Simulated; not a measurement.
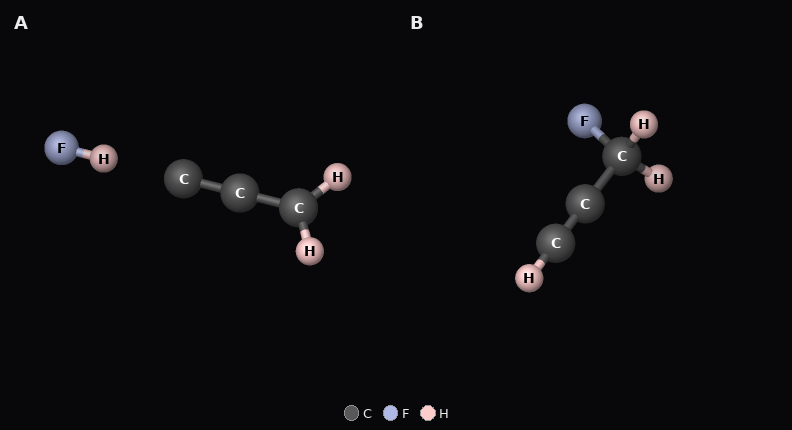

2 stationary structures of one formula. Geometries: PBE0-D4/def2-TZVP. Electronic energies: RHF-CCSD(T) (frozen core)/def2-TZVPP, without zero-point energy. No frequency run is at hand to confirm each as a minimum. Each is one conformer, not always the lowest.

Question: Which structure is the most stable?

Answer: B is lowest (Cs); A lies 230.9 kJ/mol above it.

Give E(B) − E(A) in kJ/mol at these levels too: PBE-D4/def2-TZVPP; RHF-CCSD(T) (frozen core)/def2-TZVPP; B3LYP-D4/def2-TZVPP; ωB97M-V/def2-TZVPP; PBE0-D4/def2-TZVP; PBE0-D4/def2-TZVPP; r2SCAN-D4/def2-TZVPP.

| level | E(B) − E(A) (kJ/mol) |
| --- | --- |
| PBE-D4/def2-TZVPP | −231.4 |
| RHF-CCSD(T) (frozen core)/def2-TZVPP | −230.9 |
| B3LYP-D4/def2-TZVPP | −223.8 |
| ωB97M-V/def2-TZVPP | −237.8 |
| PBE0-D4/def2-TZVP | −248.9 |
| PBE0-D4/def2-TZVPP | −245.8 |
| r2SCAN-D4/def2-TZVPP | −240.0 |

Time and hardware: 14 timed runs behind this (inputs of 7 atoms) needed 1 to 53 s of wall time each (median 2 s), on 2 threads of Arm Neoverse V2. The hosts were shared with other jobs. The program was a development build.
